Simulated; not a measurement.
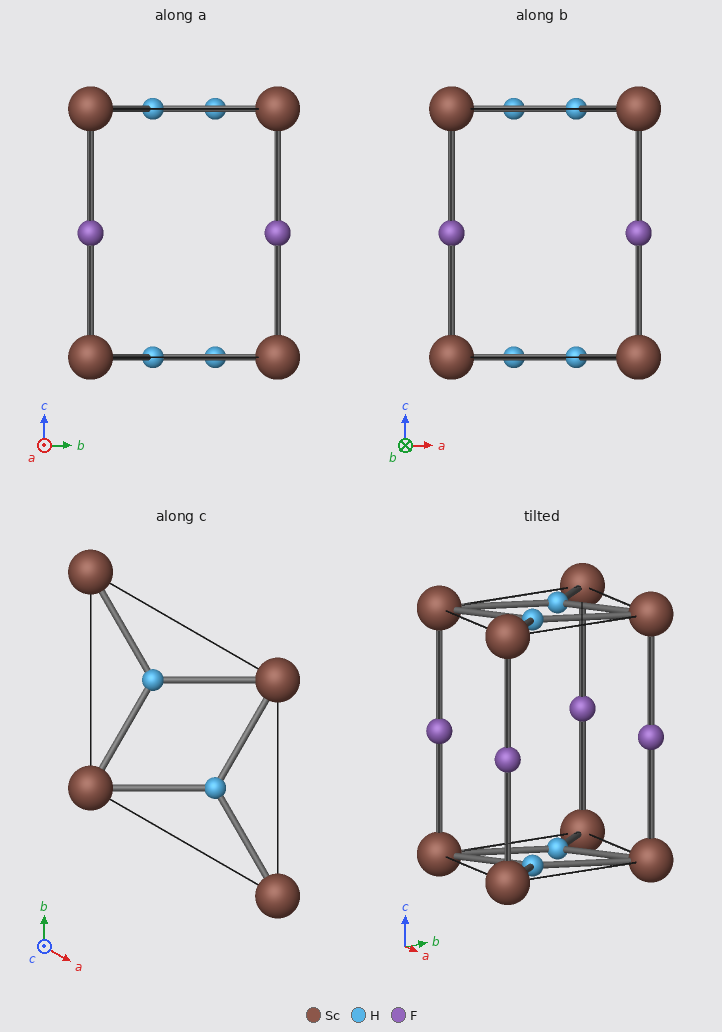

Crystal structure, ball-and-stick style, seen along the a axis, along the b axis, along the c axis and slightly off an axis. Atoms at the boundary of the conventional unit cell (the box) are drawn once for each face, edge or corner they touch.

Lattice parameters: a = 3.5328 Å, b = 3.5328 Å, c = 4.0640 Å, α = 90.000°, β = 90.000°, γ = 120.000°.

Q: Transcribe the picture into a CIF with its space group and independent sites.

A:
```cif
data_structure
_symmetry_space_group_name_H-M 'P 6/m m m'
_symmetry_Int_Tables_number 191
_cell_length_a 3.5328
_cell_length_b 3.5328
_cell_length_c 4.0640
_cell_angle_alpha 90.000
_cell_angle_beta 90.000
_cell_angle_gamma 120.000
_cell_volume 43.93
loop_
_atom_site_label
_atom_site_type_symbol
_atom_site_symmetry_multiplicity
_atom_site_Wyckoff_symbol
_atom_site_fract_x
_atom_site_fract_y
_atom_site_fract_z
_atom_site_occupancy
Sc1 Sc 1 a 0.0000 0.0000 0.0000 1
H1 H 2 c 0.3333 0.6667 0.0000 1
F1 F 1 b 0.0000 0.0000 0.5000 1
```

The initial geometry was a structure type filled with these elements by a generator (whether the compound takes this form wasn't checked). It was relaxed with DFT PBE, scalar-relativistic, plane waves, PAW.

Time and hardware: the PBE cell relaxation behind this (4 atoms in its input) needed 5.4 min on one thread of Intel Xeon at 2.5 GHz (Skylake/Cascade Lake), with a peak memory of 0.8 GiB. Launch command: `dft run input.yaml --threads 1 --pin off --max-ram 2560MiB --backend cpu --events-out ev --progress --plain --runs-dir out`. The host was shared with other jobs. The program was a development build.
